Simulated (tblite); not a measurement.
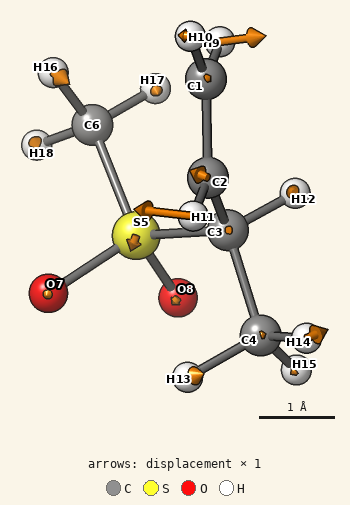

This is a relaxation of C5H10O2S. The starting structure is drawn; orange arrows show the displacements, at their true length. The two geometries are superimposed by the best rigid fit.

The picture is a ball-and-stick view, seen from a free direction.

Method: GFN2-xTB geometry optimisation, gas phase (tblite). 

Describe the change and its energy.

The atom that moves furthest after the best rigid fit is H11 (1.00 Å). By element the largest moves are H 1.00 Å, C 0.34 Å, S 0.24 Å, O 0.14 Å. Near-neighbour distances that change, for instance: C3–S5 1.726 → 1.846 Å, S5–O8 1.522 → 1.438 Å, S5–C6 1.740 → 1.821 Å, C4–H13 1.146 → 1.088 Å. Among the angles between lasting bonds that change: C3–S5–C6 119.4° → 104.9°, C2–C3–S5 119.5° → 107.1°, O7–S5–O8 105.4° → 117.6°. Among other motions, groups turn about C2–C3 by about 35°. The energy falls by 119.8 kJ/mol in 104 geometry steps. The run took 1.6 s on 1 thread of AMD EPYC, on a shared host.
